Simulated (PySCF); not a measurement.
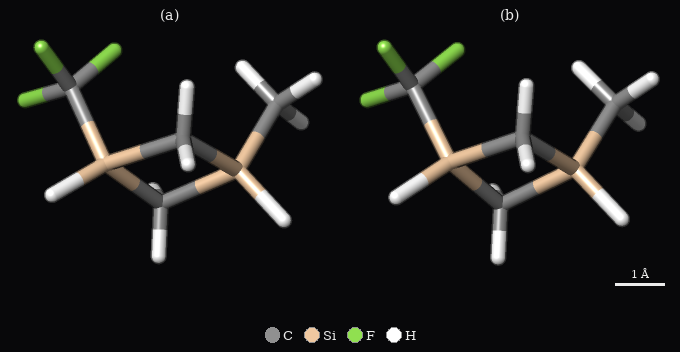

The structure of C₄H₉F₃Si₂ before (left) and after (right) a relaxation, at one scale.

A stick model, seen at a tilt.

The start comes from GFN2-xTB. Its atoms were then displaced at random by about 0.01 Å.

Level of theory: PBE0-D3(BJ)/def2-SVP geometry optimisation, gas phase (PySCF). 

What changed between the two?

Answer. After 5 geometry steps the energy has fallen by 6.87 kcal/mol. The atom that moves furthest after the best rigid fit is a Si atom (0.11 Å). By element the largest moves are Si 0.11 Å, H 0.10 Å, F 0.07 Å, C 0.05 Å. Among the contacts that change: C–Si 1.948 → 1.888 Å, H–Si 1.434 → 1.492 Å, C–Si 1.917 → 1.888 Å, C–H 1.073 → 1.100 Å. Bond angles that change, for instance: C–Si–C 87.2° → 92.8°, C–Si–H 124.7° → 119.2°, Si–C–Si 92.8° → 87.4°.

The PBE0-D3(BJ)/def2-SVP geometry optimisation behind this (18 atoms in its input) took 1.7 min (wall time) on one thread of Arm Neoverse V1, with a peak memory of 0.88 GiB. The host was shared, so the time is rough.
